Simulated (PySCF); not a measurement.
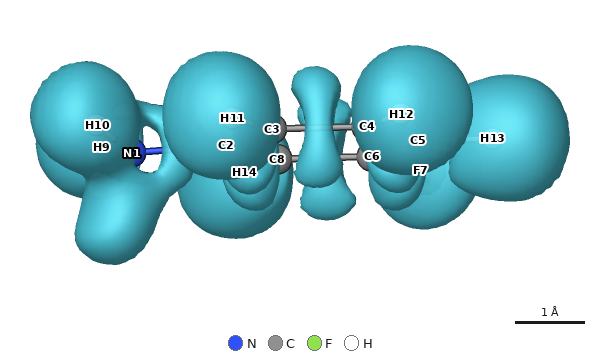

Figure 1: C6H6FN (SMILES Nc1cccc(F)c1). Isosurface of the electron localisation function at 0.75 (cyan), seen from one side. Only the valence region is drawn (cores and ρ < 0.01 e/Å³ removed).

Geometry: GFN2-xTB.

The calculation used PySCF, PBE0/pcSseg-1, SCF density, in a chloroform solvent model, non-relativistic.

```xyz
14

N     2.2672   -0.0150   -0.3997
C     0.9153    0.0034   -0.1481
C     0.2171    1.2120   -0.0847
C    -1.1510    1.2261    0.0968
C    -1.8638    0.0449    0.2223
C    -1.1609   -1.1438    0.1597
F    -1.8334   -2.3107    0.2865
C     0.2054   -1.1910   -0.0204
H     2.7603   -0.8642   -0.1797
H     2.7750    0.8348   -0.2202
H     0.7617    2.1397   -0.1809
H    -1.6729    2.1699    0.1442
H    -2.9316    0.0366    0.3653
H     0.7110   -2.1433   -0.0633
```

**What do the ELF domains correspond to?**

The ELF exceeds this value in six regions between bonded C–C atoms (shared pairs), four regions around hydrogen nuclei, one region on F in which the atom's valence shell and bonds are merged and one joined region spread over several atoms (H, N), in which their bonds and any lone pairs are merged. Along the contacts the grid gives the following. C–F (1.35 Å): the ELF peaks at about 0.85 between the atoms (a polar covalent bond). C–N (1.38 Å): the ELF peaks at about 0.90 between the atoms; localised, covalent bonding.

Run time: the PBE0/pcSseg-1 NMR shielding run behind this (14 atoms in its input) took 23 s on one thread of Arm Neoverse V2, with a peak memory of 0.85 GiB. The host was shared with other jobs.
